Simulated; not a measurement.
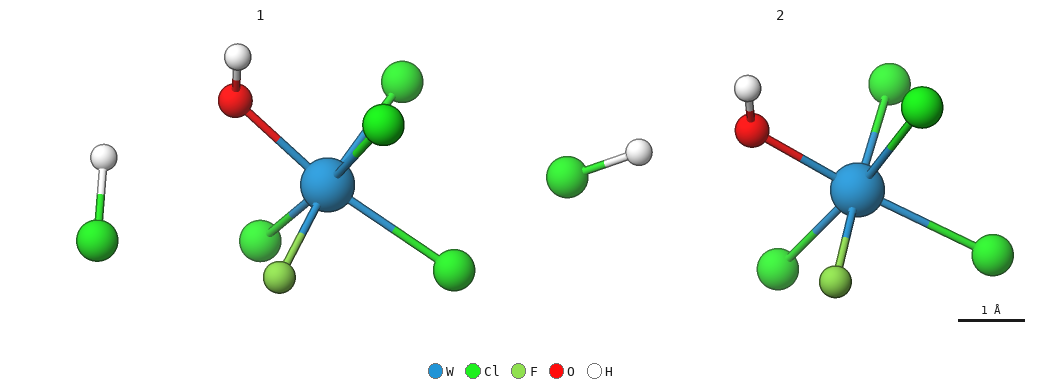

Two geometries of WH₂OCl₅F, drawn at one scale. One is the start of a relaxation, the other its converged end. The picture is a ball-and-stick view, seen from a free direction.

Theory: RKS PBE/def2-SVP. Set-up: no spin polarisation; force threshold 0.03 eV/Å; at most 50 steps.

### Which of the two is the end point?

Structure 2 is the relaxed one. The run was meant to prepare an end point of a later path (reaction) calculation, from a guessed geometry; whether the relaxed structure still is that end point isn't judged here. Over 20 accepted moves (23 points after the start) the energy falls by 0.311 eV. Largest force component: 1 eV/Å at the start, 0.028 eV/Å at the end. The line search rejected the trial steps at points 6, 10, 14 of the run, counted from 0. The atom that moves furthest after the best rigid fit is a Cl atom (1.62 Å). By element the largest moves are Cl 1.62 Å, F 0.64 Å, H 0.62 Å, O 0.57 Å, W 0.20 Å. Among the contacts that change: Cl–H 1.335 → 1.311 Å, Cl–W 2.329 → 2.311 Å, Cl–W 2.364 → 2.351 Å, F–W 1.876 → 1.888 Å. Among the angles between lasting bonds that change: F–W–O 97.3° → 90.8°, Cl–W–F 172.8° → 176.2°, Cl–W–O 93.1° → 90.0°. Cost: 80 s on 4 threads of Arm Neoverse V2, on a shared host, peak memory 0.28 GiB.

Limits of the set-up: the start holds two separate molecules, 2.2 Å apart at their closest, whose relative position is a soft coordinate and is computed without a dispersion correction.
